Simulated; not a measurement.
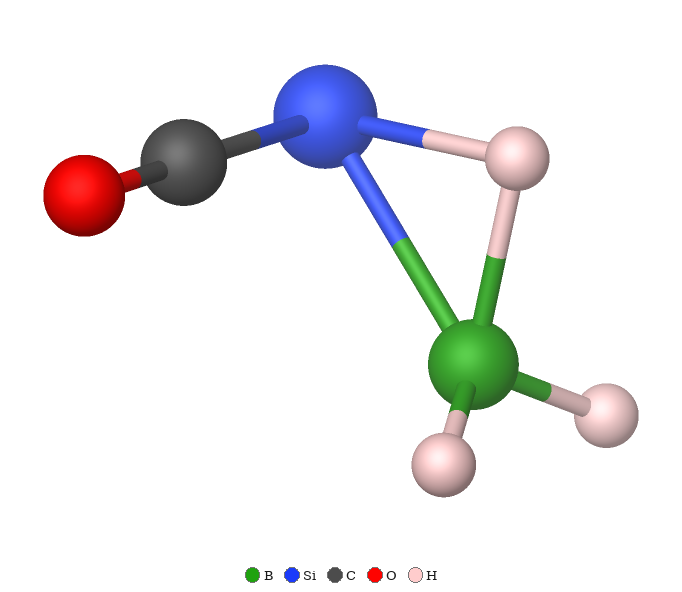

The computed structure is the end point of a PBE0-D4/def2-TZVP optimisation. No frequency run is at hand to confirm it as a minimum. Properties computed with RKS PBE0-D4/def2-TZVPP.

Predict the main results.

The species is CH3BOSi.
- HOMO energy (Kohn–Sham orbital): −7.04 eV
- LUMO energy (Kohn–Sham orbital): −2.55 eV
- HOMO–LUMO gap: 4.49 eV
- dispersion correction: −11.6 kJ/mol

Timing: the PBE0-D4/def2-TZVPP run behind this (7 atoms in its input) took 2.4 s on 2 threads of Arm Neoverse V2. The host was shared with other jobs. The program was a development build.
